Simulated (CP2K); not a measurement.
# 2-acetylfuran: bond lengths and angles

2-acetylfuran (C₆H₆O₂), its geometry optimised with PBE in CP2K. Hydrogen atoms carry no label.

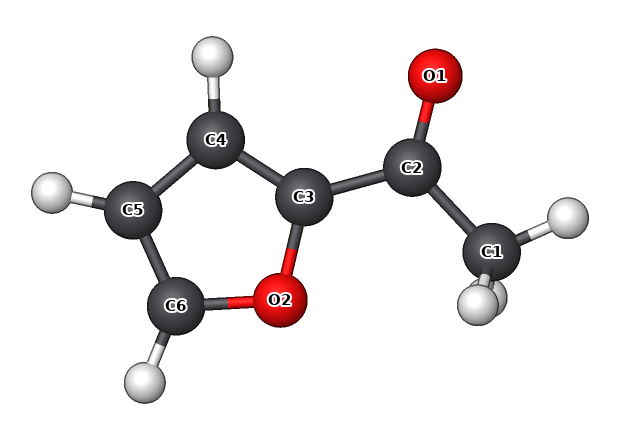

All atoms other than hydrogen lie in one plane, to within 0.01 Å. Among the bonds without hydrogen the shortest is a C–O bond with 1.235 Å, the longest a C–C bond with 1.514 Å.

| bond | length (Å) |
| --- | --- |
| C1–C2 | 1.514 |
| C2–O1 | 1.235 |
| C2–C3 | 1.466 |
| C3–C4 | 1.377 |
| C3–O2 | 1.388 |
| C4–C5 | 1.422 |
| C5–C6 | 1.372 |
| C6–O2 | 1.365 |

| angle | degrees |
| --- | --- |
| C1–C2–O1 | 122.7 |
| C1–C2–C3 | 117.8 |
| O1–C2–C3 | 119.6 |
| C2–C3–C4 | 131.9 |
| C2–C3–O2 | 118.6 |
| C4–C3–O2 | 109.4 |
| C3–C4–C5 | 106.9 |
| C4–C5–C6 | 106.3 |
| C5–C6–O2 | 110.8 |
| C3–O2–C6 | 106.6 |

Measured cost: 10 min on 2 threads of Arm Neoverse V1, shared host (CP2K, relaxation, PBE, C6H6O2, 14 atoms, basis TZV2P-MOLOPT).
